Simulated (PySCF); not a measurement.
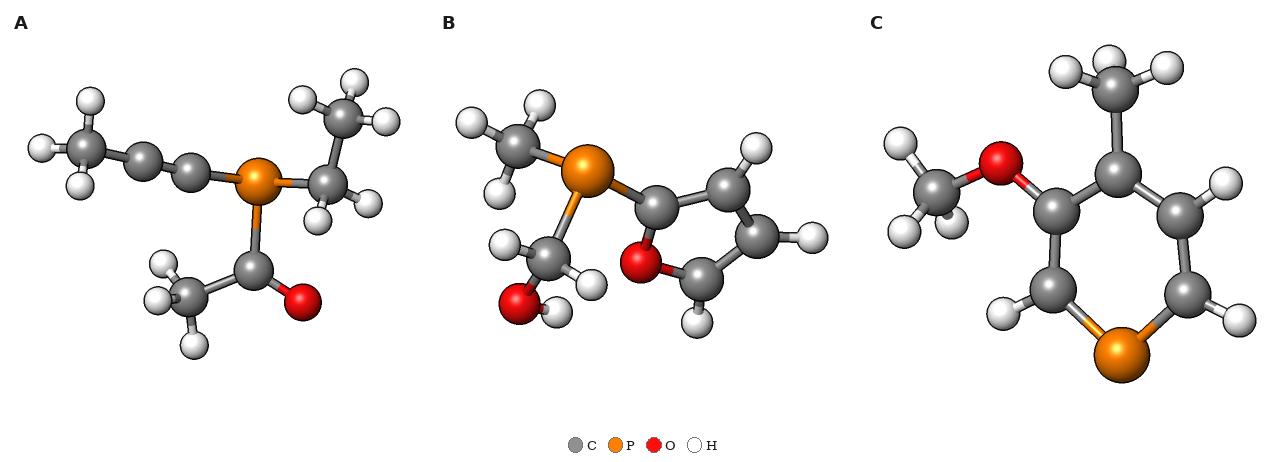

Source: calculation with PySCF.

```xyz
18
charge 0, multiplicity 1
C     2.6837   -0.1568   -0.4180
O     1.3853   -0.6584   -0.2696
C     0.3625    0.1938   -0.0329
C     0.5322    1.5711    0.0836
P    -0.7263    2.7297    0.3891
C    -2.0949    1.6814    0.4852
C    -2.0464    0.2956    0.3363
C    -0.8941   -0.4469    0.0890
C    -0.9507   -1.9365   -0.0520
H     2.7574    0.5477   -1.2649
H     3.0356    0.3499    0.4977
H     3.3309   -1.0204   -0.6168
H     1.5385    1.9838   -0.0221
H    -3.0685    2.1440    0.6767
H    -2.9842   -0.2653    0.4176
H    -0.5485   -2.2574   -1.0257
H    -0.3296   -2.4297    0.7124
H    -1.9816   -2.3031    0.0428
```

### Which panel shows the molecule in this file?

C. The file holds C7H9OP, `COc1cpccc1C`.

Time and hardware: 3 timed runs behind this (inputs of 18 to 20 atoms) took 38 s to 3.5 min of wall time each, on one thread of AMD EPYC 9R45 or Intel Xeon Platinum 8488C. The hosts were shared with other jobs, which can slow a run.
